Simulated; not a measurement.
# Quasiparticle gap of SbAs (honeycomb monolayer), part 2 of 2

Aim: the quasiparticle gap of SbAs (honeycomb monolayer), starting from PBE.

PBE, then G0W0 on it, plane waves, PAW. Known limits of the many-body steps: finite bands, screening cutoff and k mesh; no spin-orbit coupling in G0W0; screening cutoff under 40 eV in some runs.

So far. Step 3 (The PBE band structure): Over mesh and path the gap is 1.429 eV, from k = Γ to k = (0.000, 0.333, 0.000). The least direct gap found is 1.806 eV, at k = Γ.

### 4. G0W0 on the 6×6×1 mesh

G0W0 replaces the xc potential by a self-energy built once from the orbitals of the start. Levels are corrected in the window of bands that the input names, at points of the mesh.

This step: G0W0 on PBE, plane waves, PAW; PAW set soft_1.

input.yaml

```yaml
crystal:
  lattice:
    - [3.8313664449, 0.0, 0.0]
    - [-1.9156832225, 3.3180606725, 0.0]
    - [0.0, 0.0, 26.2]
  atoms:
    - { symbol: As, position: [0.3333333333, 0.6666666667, 0.5289092242] }
    - { symbol: Sb, position: [0.6666666667, 0.3333333333, 0.4710907758] }
  periodic: [true, true, false]
kpoints:
  mp_grid: { grid: [6, 6, 1] }
hamiltonian:
  xc: pbe
  pseudopotentials: { kind: paw, paw: { folder: soft_1 } }
scf:
  occupations: { method: fixed }
  convergence: { dr2_threshold: 1.0e-10 }
gw:
  n_empty_bands: 396
  ecut_chi: 65.0
  qp_bands: [v2, c2]
  qp_kpoints: band_edges
  screening: { model: contour_deformation }
```

Run with:

```sh
$ dft run input.yaml --threads 4 --pin off --max-ram 17510MiB --backend cpu --events-out ev --progress --plain --runs-dir out
```

Numbers of over 12 decimals in the logs are rounded to 6 here.

What it wrote:

```text
[...]
Crystal: 2 atoms, lattice volume = 333.073 Å³
Basis set: ecut = 420 eV, 6519 PW (Γ)
Bands: 19, of which v1, the nominal top of the filled ones, is band 15 counted from 1 (14 counted from 0)
Symmetry: 6 space group operations
[...]
k-points: 7 of 36 (time reversal used)
[...]
SCF iter  12: F=-11340.606527 eV  HF=-11340.606527 eV  |F-HF|=2.18e-11  |Δ(HF+E_count)|=  1.53e-10  Δρ=5.10e-8  dr2=1.10e-11  ethr=1.00e-12  ⟨swp⟩=13.0  Hψ=844  notcnv=0
SCF 1 converged in 12 iterations: F = -11340.606527 eV  dr2 = 1.10e-11
[...]
G₀W₀ screening: q 1/7
[... further progress lines ...]
SCF converged after 12 iterations
Free energy (F): -11340.606527 eV
[...]
Internal energy: -11340.606527 eV  (E = F + TS)
E sigma→0 (E₀):  -11340.606527 eV
Fermi energy:    -5.057924 eV
[...]
--- Band table (eV; the first three rows and the last of 7) ---
  k-point 0: bands = [... 11 lower, -11.8507, -5.7224, -5.0579, -5.0579, -3.2519, -1.7286, -1.7286, -0.6150]
  k-point 1: bands = [... 11 lower, -11.8321, -7.0313, -5.6436, -5.5938, -2.9604, -1.4016 (-1.4015°), -1.2286, -0.1785]
  k-point 2: bands = [... 11 lower, -12.3682, -8.4076, -6.4393, -5.8852, -3.6289, -1.5960, -0.9473, 0.6606]
  k-point 6: bands = [... 11 lower, -13.5409, -9.0105, -7.1591, -6.7952, -3.4075, -1.3629, -0.6556, 2.2658]
  ° read free of the cell's end (the report's vacuum.weakly_bound_levels)
--- G₀W₀: contour deformation, 6 samples at zero and on the imaginary axis and 2 off it, 36 q-points, 396 empty bands' worth ---
  eigenvalues of the whole cell's RPA ε∞ on this k-mesh (on a slab, of 1 + 4πα/V) = 1.1531, 4.0180, 4.0180; static W/v taken at q = 0 is 0.474149
  gw.qp_kpoints: band_edges: 6 of 7 stored k-points solved, in 1 pass; an edge of the gap read off the rows below is read off those points alone
    valence top: of the k-points left out ik 5 came nearest to being solved in a further pass, in band 15 (counted from 1, as in the quasiparticle table): it holds the edge there only if its correction is more favourable than any solved in that band by at least 1.203 eV; those differ by 0.198 eV
    conduction bottom: of the k-points left out ik 5 came nearest to being solved in a further pass, in band 16 (counted from 1, as in the quasiparticle table): it holds the edge there only if its correction is more favourable than any solved in that band by at least 0.797 eV; those differ by 0.198 eV
    ik  band        ε_KS         Σx   Σc(E_QP)       V_xc       Z   E_QP_lin       E_QP  E_QP is
     0    14     -5.0579   -15.6640     0.8284   -14.4369  0.7246    -5.4616    -5.4566  root
     0    15     -5.0579   -15.6640     0.8284   -14.4369  0.7246    -5.4616    -5.4566  root
     0    16     -3.2519    -9.1342    -3.2925   -12.9780  0.7433    -2.6899    -2.7007  root
     0    17     -1.7286    -9.2681    -3.7456   -13.5580  0.7010    -1.1723    -1.1842  root
     1    14     -5.6436   -15.4731     1.0229   -14.0145  0.7194    -6.0860    -6.0792  root
     1    15     -5.5938   -13.5111     1.2502   -11.6647  0.7099    -6.2051    -6.1900  root
     1    16     -2.9604    -8.6892    -3.2656   -12.4339  0.7310    -2.4728    -2.4814  root
     1    17     -1.4016    -8.0124    -3.5364   -12.0351  0.7189    -0.9079    -0.9153  root
     2    14     -6.4393   -15.4785     1.3841   -13.6115  0.7086    -6.9322    -6.9222  root
     2    15     -5.8852   -14.5363     1.2504   -12.7569  0.7068    -6.4262    -6.4142  root
     2    16     -3.6289    -7.9176    -2.9420   -11.2237  0.7370    -3.2605    -3.2648  root
     2    17     -1.5960    -7.0128    -3.6734   -11.0718  0.7118    -1.2047    -1.2104  root
     3    14     -6.7481   -15.5097     1.5301   -13.4807  0.7037    -7.2573    -7.2471  root
     3    15     -6.6039   -14.3191     1.5226   -12.2396  0.6928    -7.1769    -7.1608  root
     3    16     -3.3089    -8.2133    -3.1682   -11.7764  0.7319    -2.9086    -2.9141  root
     3    17     -2.2306    -7.0959    -3.2969   -10.7490  0.7240    -1.8694    -1.8744  root
     4    14     -7.0795   -14.9536     1.5109   -12.9502  0.6990    -7.5845    -7.5720  root
     4    15     -5.5705   -14.3099     1.2038   -12.5603  0.7108    -6.1283    -6.1163  root
     4    16     -2.6141    -8.1484    -3.1785   -11.7468  0.7248    -2.1862    -2.1942  root
     4    17     -1.8808    -8.3948    -3.6375   -12.5248  0.7095    -1.3762    -1.3883  root
     6    14     -7.1591   -15.0947     1.8967   -12.7071  0.6709    -7.6691    -7.6500  root
     6    15     -6.7952   -14.8755     1.6503   -12.6624  0.6923    -7.3727    -7.3580  root
     6    16     -3.4075    -7.3283    -3.0273   -10.7092  0.7309    -3.0497    -3.0539  root
     6    17     -1.3629    -7.3279    -3.7661   -11.5041  0.6899    -0.9481    -0.9528  root
```

The job ended after 4.9 min (4 threads of Arm Neoverse N1, shared host; peak memory 3.8 GiB).

Numbers from this step:

```yaml
bands_summed: 411
plane_waves_in_the_screening_matrix: 425
q_points_in_the_mesh: 36
g0w0_gap_over_the_corrected_points: 2.192 eV
k_of_the_valence_top: 0, 0, 0
k_of_the_conduction_bottom: 0, 0.3333, 0
starting_gap_on_the_mesh: 1.429 eV
z_at_the_valence_top: 0.7246
z_at_the_conduction_bottom: 0.7370
least_direct_g0w0_gap_over_the_corrected_points: 2.756 eV
```

Over 6 of 7 irreducible mesh points the G0W0 gap is 2.192 eV, from k = Γ to k = (0.000, 0.333, 0.000). The PBE gap of this run on the mesh is 1.429 eV. The two states that bound the G0W0 gap lie that far apart at the start, so the correction of the gap is 2.192 − 1.429 = +0.763 eV.

Labels follow the order of the start: v1 is the top filled band, c1 the lowest empty one; levels that stay degenerate share a row, the window can cut a multiplet, doubted levels are not marked in this list, bands outside the window were not corrected, and the list may be a part of the corrected levels. The levels before and after the correction (eV, zero at the valence-band top of each column):

|  | conduction bottom | valence top |
| --- | --- | --- |
| Kohn-Sham | 1.43 | 0.00 |
| G0W0 | 2.19 | 0.00 |

|  | level | occupation | energy (eV) |
| --- | --- | --- | --- |
| Kohn-Sham | Γ v2-v1 | 2 | 0.000 |
| Kohn-Sham | Γ c1 | 0 | 1.806 |
| Kohn-Sham | Γ c2 | 0 | 3.329 |
| Kohn-Sham | (0 0.333 0) v2 | 2 | -1.381 |
| Kohn-Sham | (0 0.333 0) v1 | 2 | -0.827 |
| Kohn-Sham | (0 0.333 0) c1 | 0 | 1.429 |
| Kohn-Sham | (0 0.333 0) c2 | 0 | 3.462 |
| G0W0 | Γ v2-v1 | 2 | 0.000 |
| G0W0 | Γ c1 | 0 | 2.756 |
| G0W0 | Γ c2 | 0 | 4.272 |
| G0W0 | (0 0.333 0) v2 | 2 | -1.466 |
| G0W0 | (0 0.333 0) v1 | 2 | -0.958 |
| G0W0 | (0 0.333 0) c1 | 0 | 2.192 |
| G0W0 | (0 0.333 0) c2 | 0 | 4.246 |

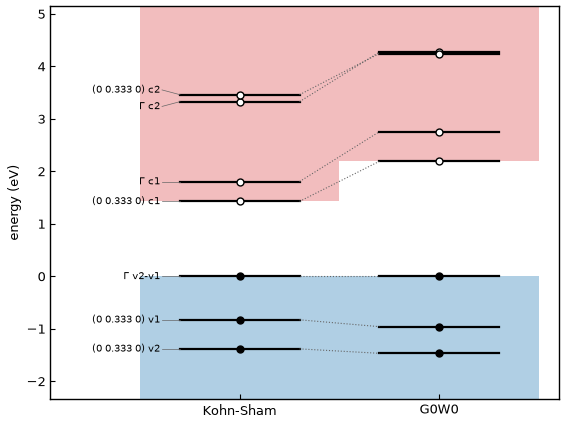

Levels before and after the correction. Shaded: valence and conduction bands. Filled marks are occupied levels, open marks empty ones.

The parts of the quasiparticle energy for the two states that bound the G0W0 gap, in eV on the run's own scale (QP = start + Σx + Σc − Vxc, with Σc at the quasiparticle energy):

| edge | k | band | start | Σx | Σc | Vxc | Z | QP |
| --- | --- | --- | --- | --- | --- | --- | --- | --- |
| valence top | Γ | 14 | −5.058 | −15.664 | 0.828 | −14.437 | 0.725 | −5.457 |
| conduction bottom | (0.000, 0.333, 0.000) | 16 | −3.629 | −7.918 | −2.942 | −11.224 | 0.737 | −3.265 |

### 5. Spin-orbit coupling in PBE

This run has two-component orbitals with spin-orbit coupling.

This step: DFT, PBE with spin-orbit coupling, plane waves, PAW; PAW set soft_1.

input.yaml

```yaml
crystal:
  lattice:
    - [3.8313664449, 0.0, 0.0]
    - [-1.9156832225, 3.3180606725, 0.0]
    - [0.0, 0.0, 26.2]
  atoms:
    - { symbol: As, position: [0.3333333333, 0.6666666667, 0.5289092242] }
    - { symbol: Sb, position: [0.6666666667, 0.3333333333, 0.4710907758] }
  periodic: [true, true, false]
kpoints:
  mp_grid: { grid: [6, 6, 1] }
  band_path:
    path:
      - [0.0, 0.0, 0.0]
      - [0.5, 0.0, 0.0]
      - [0.3333333333, 0.3333333333, 0.0]
      - [0.0, 0.3333333333, 0.0]
    npoints: 1
hamiltonian:
  xc: pbe
  pseudopotentials: { kind: paw_fr, paw: { folder: soft_1 } }
scf:
  occupations: { method: fixed }
  n_extra_bands: 8
magnetization:
  noncollinear: true
  spin_orbit: true
output:
  eigenvalues: true
  forces: true
  stress: true
  write_density: true
  write_potential: true
  elf: true
  volumetric_format: npy
```

What it wrote:

```text
[...]
non-collinear run that drives no moment, with spin-orbit: no starting moment large enough to seed its density (crystal.atoms[].spin), no starting occupations that ask for one, no magnetisation constraint and no magnetic field, so the semilocal B_xc is pinned to zero
Crystal: 2 atoms, lattice volume = 333.073 Å³
Basis set: ecut = 420 eV, 6519 PW (Γ), exchange–correlation on 54×54×360 points (8 copies of the dense FFT grid, shifted against one another)
Bands: 38, of which v1, the nominal top of the filled ones, is band 30 counted from 1 (29 counted from 0)
Symmetry: 6 space group operations + 6 with time reversal
[...]
k-points: 7 of 36 (time reversal used)
Projection manifold: j_resolved (fully-relativistic pseudo-atomic orbitals)
[...]
SCF iter   9: F=-11343.141381 eV  HF=-11343.141381 eV  |F-HF|=2.27e-9  |Δ(HF+E_count)|=   2.87e-8  Δρ=1.70e-6  dr2=5.55e-9  dr2_m=0.00e0 (ungated)  ethr=3.33e-10  |M|=0.00e0 ∫|m|=0.00e0 μB  |m|>n=0.0e0 m-floor=0.0e0 τ_xc=0.0e0  ⟨swp⟩=34.3  Hψ=3322  notcnv=0
SCF 1 converged in 9 iterations: F = -11343.141381 eV  dr2 = 5.55e-9
[...]
SCF converged after 9 iterations
Magnetization: |M| = 0.0000 μB,  M = (+0.0000, +0.0000, +0.0000) μB
Absolute magnetization: 0.0000 μB (∫|m|)
  site 0: m = (+0.0000, +0.0000, +0.0000) μB, |m| = 0.0000 μB  (R = 1.11 Å)
  site 1: m = (+0.0000, +0.0000, +0.0000) μB, |m| = 0.0000 μB  (R = 1.11 Å)
Free energy (F): -11343.141381 eV
[...]
Internal energy: -11343.141381 eV  (E = F + TS)
E sigma→0 (E₀):  -11343.141381 eV
Fermi energy:    -4.885399 eV
[...]
--- Forces (eV/Å), atoms counted from 1 ---
  atom   1  As     0.00000000     0.00000000     0.03471104
  atom   2  Sb     0.00000000    -0.00000000    -0.03471277
  max |Σ_I F_I| component: 1.73e-6 eV/Å
--- 2D stress c σ (N/m, compression-positive) ---
        0.614796      -0.000000       0.000000
       -0.000000       0.614796       0.000000
        0.000000       0.000000       0.000000
  P = ½ c Tr σ = 0.6148 N/m
--- Band table (eV; the first three rows and the last of 7) ---
  k-point 0: bands = [... 26 lower, -5.1593, -5.1593, -4.8854, -4.8854, -3.2773, -3.2773, -1.9394 (-1.9394°), -1.9394 (-1.9394°), ... 4 higher]
  k-point 1: bands = [... 26 lower, -5.7923, -5.7326, -5.4755, -5.4702, -2.9939, -2.9644, -1.5132 (-1.5132°), -1.3630 (-1.3630°), ... 4 higher]
  k-point 2: bands = [... 26 lower, -6.4992, -6.4649, -5.8837, -5.8203, -3.6601, -3.5964, -1.6446, -1.5650, ... 4 higher]
  k-point 6: bands = [... 26 lower, -7.2653, -7.0794, -6.8193, -6.7553, -3.4448, -3.3676, -1.4467, -1.2788, ... 4 higher]
  ° read free of the cell's end (the report's vacuum.weakly_bound_levels)
```

Elapsed: 20 s, on 4 threads; peak memory 1.3 GiB; 75 s of CPU time.

Numbers from this step:

```
gap                             : 1.225 eV
valence top at                  : Γ
conduction bottom at            : k = (0.000, 0.333, 0.000)
least direct gap                : 1.608 eV
cell height                     : 26.20 Å
thickness between outer atoms   : 1.515 Å
ionisation potential (top face) : 5.055 eV
electron affinity (top face)    : 3.830 eV
```

Over mesh and listed points the gap is 1.225 eV, from k = Γ to k = (0.000, 0.333, 0.000). The least direct gap found is 1.608 eV, at k = Γ. PBE+SOC against PBE: 1.225 − 1.429 = −0.204 eV, with the same mesh, set of files (read in its fully relativistic form for the spin-orbit run) and cutoff, and both edges at the same k points. The spin-orbit run sees mesh and listed points alone, so its gap is an upper bound: the coupling can move an edge off these points, the more so as this crystal has no centre of inversion, and the change over the zone, its sign included where it is small, is not known.

### 6. The runs together

Each gap is the least one over the points named; times are wall times on shared hosts, not benchmarks. A G0W0 time includes the run's own self-consistent start. Runs with listed points see these and the mesh alone, so an edge that moves elsewhere is missed. Rows marked * are further runs, not shown as steps, whose inputs differ from the G0W0 step on the same start in the columns given; solver thresholds can differ too.

| level | mesh | files, cutoff | bands summed, screening | points | gap (eV) | valence top | conduction bottom | least direct gap (eV) | time |
| --- | --- | --- | --- | --- | --- | --- | --- | --- | --- |
| PBE | 6×6×1 | soft_1 PAW, 420 eV | - | mesh and path | 1.429 | Γ | (0.000, 0.333, 0.000) | 1.806 | 6.1 s |
| PBE+SOC | 6×6×1 | soft_1 PAW, 420 eV | - | mesh and listed points | 1.225 | Γ | (0.000, 0.333, 0.000) | 1.608 | 20 s |
| G0W0@PBE* | 6×6×1 | soft_1 PAW, 420 eV | 178, 36 eV | 6 of 7 irreducible mesh points | 2.024 | Γ | (0.000, 0.333, 0.000) | 2.631 | 64 s |
| G0W0@PBE | 6×6×1 | soft_1 PAW, 420 eV | 411, 65 eV | 6 of 7 irreducible mesh points | 2.192 | Γ | (0.000, 0.333, 0.000) | 2.756 | 4.9 min |

### 7. Results

| Property | Result |
| --- | --- |
| PBE gap over mesh and path | 1.429 eV, from k = Γ to k = (0.000, 0.333, 0.000) |
| G0W0@PBE gap over 6 of 7 irreducible mesh points | 2.192 eV, from k = Γ to k = (0.000, 0.333, 0.000) |
| PBE+SOC gap over mesh and listed points | 1.225 eV |
| GW settings | 6×6×1 mesh, 396 empty bands, screening to 65 eV, PAW set soft_1 files |
| known limits | finite bands, screening cutoff and k mesh; no spin-orbit coupling in G0W0; screening cutoff under 40 eV in some runs |

What this shows: Over 6 of 7 irreducible mesh points the G0W0 gap is 2.192 eV, from k = Γ to k = (0.000, 0.333, 0.000). The PBE gap of this run on the mesh is 1.429 eV. The two states that bound the G0W0 gap lie that far apart at the start, so the correction of the gap is 2.192 − 1.429 = +0.763 eV. The valence state moves by −5.457 − (−5.058) = −0.399 eV and the conduction state by −3.265 − (−3.629) = +0.364 eV, on the run's own scale; with 178 bands the edge states move by −0.052 and +0.543 eV, so the split between the edges depends on the bands and cutoff. Both edges that PBE shows over mesh and path lie at k points where levels were corrected. Levels at other points were not corrected, so a lower G0W0 gap elsewhere in the zone is not ruled out. From 178 bands and 36 eV to 411 bands and 65 eV the gap moves by 2.192 − 2.024 = +0.168 eV; bands and screening cutoff rise together, so their parts are not told apart. Two runs can't test a law of convergence, so the limit is not known. PBE+SOC against PBE: 1.225 − 1.429 = −0.204 eV, with the same mesh, set of files (read in its fully relativistic form for the spin-orbit run) and cutoff, and both edges at the same k points. The spin-orbit run sees mesh and listed points alone, so its gap is an upper bound: the coupling can move an edge off these points, the more so as this crystal has no centre of inversion, and the change over the zone, its sign included where it is small, is not known. What spin-orbit coupling does to the G0W0 levels was not computed, so no sum with the G0W0 gap is formed. The G0W0 runs are scalar-relativistic. No pair of G0W0 runs that differ in the mesh alone is shown (6×6×1 is a supercell whose nearest images lie 23 Å apart), so the error from the mesh is not known here. G0W0 is shown with one set of atomic data (soft_1 PAW), so the error from the files is not known here. A screening cutoff under 40 eV is crude: G0W0@PBE with 178 bands at 36 eV.

[Paths, hosts, dates, memory and timing lines, banners, echoed tables and standing remarks are left out of the program output.]

[Logs are printed without paths, hosts, clocks, repeated set-up lines and the standing remarks that a program may print on its own settings, such as how far it seeks lower states.]

[Runs of the session that timed out or met a known fault of the program may be left out.]

[Cells called generated may have been cut or substituted from an entry of the Crystallography Open Database or the Materials Project.]

[Hosts, paths, dates, database ids (printed as entryN), source tags and the programs' standing remarks are cut or masked in the printed files.]
